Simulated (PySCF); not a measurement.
**Excited-state calculation, with input and output: CH7AlO**

CH7AlO, computed with CIS/def2-TZVP, RHF (PySCF 2.14.0).

The geometry comes from this level: PBE0-D4/def2-TZVP.

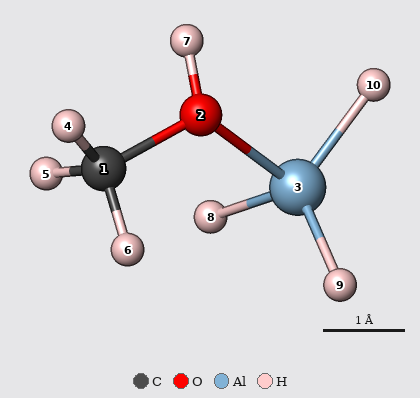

*The structure as given in the input (ball-and-stick view, seen at a tilt; atoms are numbered from 1 in the order of the input). Sticks mark near contacts.*

**Input (calc.py)**
```python
from pyscf import gto, scf, tdscf

mol = gto.M(
    atom='''
C       -1.049000       0.620000      -0.668700
O        0.339000       0.266800      -0.599300
Al       1.027900      -0.640800       1.030900
H       -1.218800       1.269100      -1.527800
H       -1.670600      -0.275000      -0.724500
H       -1.269600       1.161200       0.249200
H        0.624400      -0.170400      -1.407900
H       -0.050200      -1.823600       1.147000
H        0.888900       0.558600       2.076500
H        2.461200      -1.017100       0.427500
''',
    verbose=4,
    basis='def2-tzvp',
    spin=0,
    max_memory=40,
)

mf = scf.RHF(mol)
mf.max_cycle = 60
mf.direct_scf_tol = 1e-08
mf.conv_tol = 1e-08
mf.kernel()

energy = mf.e_tot
print('Final energy', energy)

td = tdscf.TDA(mf)
td.nstates = 3
td.kernel()
td.analyze()
roots = td.e * 27.211386
osc = td.oscillator_strength()
print('state   eV      nm      f')
for i, (w, f) in enumerate(zip(roots, osc), 1):
    print('%3d %9.4f %8.1f %9.5f' % (i, w, 1239.842 / w, f))
```

Run on 1 thread of Arm Neoverse V1, 24 GiB of memory available, shared host.

Command:
```bash
OMP_NUM_THREADS=1 python calc.py
```

**What the program printed**
```
PySCF version 2.14.0

[INPUT] num. atoms = 10
[INPUT] num. electrons = 34
[INPUT] charge = 0
[INPUT] spin (= nelec alpha-beta = 2S) = 0
[INPUT] symmetry False subgroup None
[INPUT] Mole.unit = angstrom
[INPUT] Symbol           X                Y                Z      unit          X                Y                Z       unit  Magmom
[INPUT]  1 C     -1.049000000000   0.620000000000  -0.668700000000 AA   -1.982322704669   1.171630197230  -1.263659859497 Bohr   0.0
[INPUT]  2 O      0.339000000000   0.266800000000  -0.599300000000 AA    0.640617156228   0.504178930034  -1.132512866452 Bohr   0.0
[INPUT]  3 Al     1.027900000000  -0.640800000000   1.030900000000 AA    1.942449483440  -1.210936500621   1.948118661814 Bohr   0.0
[INPUT]  4 H     -1.218800000000   1.269100000000  -1.527800000000 AA   -2.303198200620   2.398251424686  -2.887123573111 Bohr   0.0
[INPUT]  5 H     -1.670600000000  -0.275000000000  -0.724500000000 AA   -3.156976463698  -0.519674684255  -1.369106577247 Bohr   0.0
[INPUT]  6 H     -1.269600000000   1.161200000000   0.249200000000 AA   -2.399196287748   2.194349975845   0.470919750242 Bohr   0.0
[INPUT]  7 H      0.624400000000  -0.170400000000  -1.407900000000 AA    1.179944992178  -0.322009331626  -2.660545410775 Bohr   0.0
[INPUT]  8 H     -0.050200000000  -1.823600000000   1.147000000000 AA   -0.094864251453  -3.446104560757   2.167515864876 Bohr   0.0
[INPUT]  9 H      0.888900000000   0.558600000000   2.076500000000 AA    1.679777552126   1.055601013182   3.924016297659 Bohr   0.0
[INPUT] 10 H      2.461200000000  -1.017100000000   0.427500000000 AA    4.650993937780  -1.922040441295   0.807857918252 Bohr   0.0

nuclear repulsion = 113.244001575963
number of shells = 63
number of NR pGTOs = 211
number of NR cGTOs = 141
basis = def2-tzvp
ecp = {}

******** <class 'pyscf.scf.hf.RHF'> ********
method = RHF
initial guess = minao
damping factor = 0
level_shift factor = 0
DIIS = <class 'pyscf.scf.diis.CDIIS'>
diis_start_cycle = 1
diis_space = 8
diis_damp = 0
SCF conv_tol = 1e-08
SCF conv_tol_grad = None
SCF max_cycles = 60
direct_scf = True
direct_scf_tol = 1e-08
Set gradient conv threshold to 0.0001
Initial guess from minao.
init E= -358.643447156701
  HOMO = -0.322347747186607  LUMO = 0.0349629440048034  gap/eV = 9.72292
cycle= 1 E= -358.711385279094  delta_E= -0.0679  |g|= 0.437  |ddm|= 1.94
  HOMO = -0.380044551302617  LUMO = 0.0798979958201542  gap/eV = 12.51567
cycle= 2 E= -358.759684743744  delta_E= -0.0483  |g|= 0.183  |ddm|= 0.384
  HOMO = -0.387642721839529  LUMO = 0.086973208518593  gap/eV = 12.91496
cycle= 3 E= -358.76613176562  delta_E= -0.00645  |g|= 0.053  |ddm|= 0.11
  HOMO = -0.388879912983004  LUMO = 0.0915881332322499  gap/eV = 13.07420
cycle= 4 E= -358.766840179237  delta_E= -0.000708  |g|= 0.0125  |ddm|= 0.0485
  HOMO = -0.388945557977068  LUMO = 0.090997198778517  gap/eV = 13.05991
cycle= 5 E= -358.766877387866  delta_E= -3.72e-05  |g|= 0.00218  |ddm|= 0.0101
  HOMO = -0.388890332693599  LUMO = 0.0909813791302696  gap/eV = 13.05797
cycle= 6 E= -358.766879369915  delta_E= -1.98e-06  |g|= 0.000591  |ddm|= 0.00291
  HOMO = -0.388914533208786  LUMO = 0.0909855411527118  gap/eV = 13.05875
cycle= 7 E= -358.766879421753  delta_E= -5.18e-08  |g|= 0.000146  |ddm|= 0.000818
  HOMO = -0.38891526246558  LUMO = 0.0909919445367251  gap/eV = 13.05894
cycle= 8 E= -358.766879592904  delta_E= -1.71e-07  |g|= 2.5e-05  |ddm|= 0.000264
  HOMO = -0.388916621687325  LUMO = 0.0909924203009922  gap/eV = 13.05899
cycle= 9 E= -358.766879632211  delta_E= -3.93e-08  |g|= 5.46e-06  |ddm|= 4.66e-05
  HOMO = -0.388916509622173  LUMO = 0.0909927107554793  gap/eV = 13.05900
cycle= 10 E= -358.766879118638  delta_E= 5.14e-07  |g|= 3.2e-06  |ddm|= 2.63e-05
  HOMO = -0.388916487402292  LUMO = 0.0909926718270881  gap/eV = 13.05899
cycle= 11 E= -358.766879126622  delta_E= -7.98e-09  |g|= 4.89e-06  |ddm|= 1.22e-05
  HOMO = -0.388916494110433  LUMO = 0.0909924191891776  gap/eV = 13.05899
```

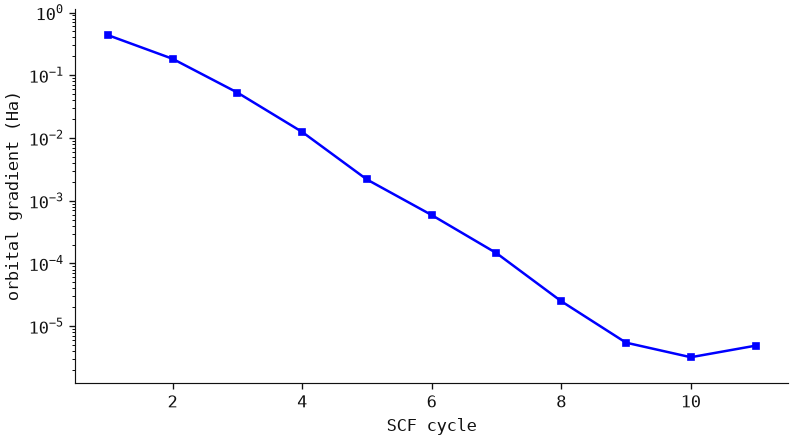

*Convergence of the self-consistent field: orbital gradient against the SCF cycle.*

The residual falls almost steadily, with no more than small rises.

```
Extra cycle  E= -358.76687916852  delta_E= -4.19e-08  |g|= 8.37e-06  |ddm|= 2.51e-05
converged SCF energy = -358.76687916852
Final energy -358.7668791685204

******** <class 'pyscf.tdscf.rhf.TDA'> for <class 'pyscf.scf.hf.RHF'> ********
nstates = 3 singlet
deg_eia_thresh = 1.000e-03
wfnsym = None
conv_tol = 1e-05
eigh lindep = 1e-12
eigh level_shift = 0
eigh max_cycle = 100

Excitation energies (eV)
[7.56822931 7.72125918 8.79175133]

** Singlet excitation energies and oscillator strengths **
      16 -> 18        0.17071
      17 -> 18       -0.59418
      17 -> 19        0.17756
      17 -> 20        0.21411
      16 -> 18        0.58837
      16 -> 19       -0.20779
      16 -> 20       -0.20645
      17 -> 18        0.14464
      17 -> 20       -0.11631
      16 -> 19       -0.13502
      16 -> 20       -0.16539
      16 -> 21       -0.38128
      17 -> 19       -0.18327
      17 -> 20        0.29612
      17 -> 22        0.33186

** Transition electric dipole moments (AU) **
state          X           Y           Z        Dip. S.      Osc.
  1        -0.1450     -0.1538     -0.0019      0.0447      0.0083
  2        -0.1428      0.1935      0.2143      0.1038      0.0196
  3        -0.0882      0.0272      0.0717      0.0137      0.0029

** Transition velocity dipole moments (imaginary part, AU) **
state          X           Y           Z        Dip. S.      Osc.
  1        -0.0130     -0.0061     -0.0027      0.0002      0.0005
  2        -0.0202      0.0196      0.0251      0.0014      0.0033
  3        -0.0141      0.0079      0.0152      0.0005      0.0010

** Transition magnetic dipole moments (imaginary part, AU) **
state          X           Y           Z
  1        -0.9193      0.9897      0.8951
  2         1.2742      1.2552     -0.1728
  3         0.8287     -0.6488      1.7700
state   eV      nm      f
  1    7.5682    163.8   0.00828
  2    7.7213    160.6   0.01963
  3    8.7918    141.0   0.00294
```

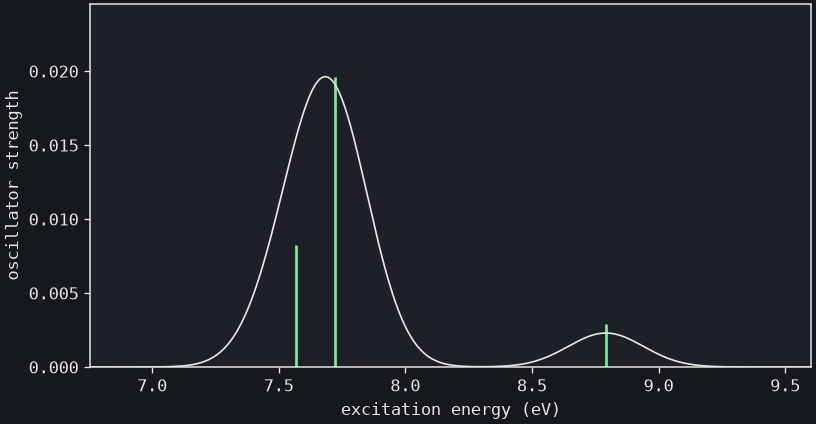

*Computed excitations as sticks (degenerate states added up, dark ones marked on the axis), with a Gaussian envelope of 0.35 eV full width at half maximum, scaled to the tallest.*

Of the 3 states the lowest lies at 7.57 eV (f = 0.008); the strongest line is at 7.72 eV, or 161 nm (f = 0.020).

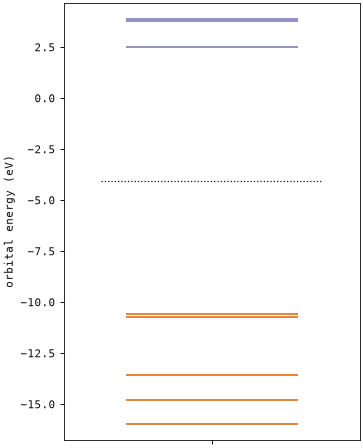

*Orbital energies near the frontier (SCF reference); the dotted line parts filled from empty levels, and levels within 0.02 eV of each other stand side by side.*

Highest filled −10.58 eV, lowest empty 2.48 eV, 13.06 eV apart.

**Summary**

| quantity | value |
| --- | --- |
| outcome | converged |
| total energy | −358.766879 hartree |
| basis functions | 141 |
| HOMO of the SCF reference | −10.58 eV |
| LUMO of the SCF reference | 2.48 eV |
| lowest excitation | 7.57 eV |
| wall time | 1.7 min |
| peak memory | 0.15 GiB |
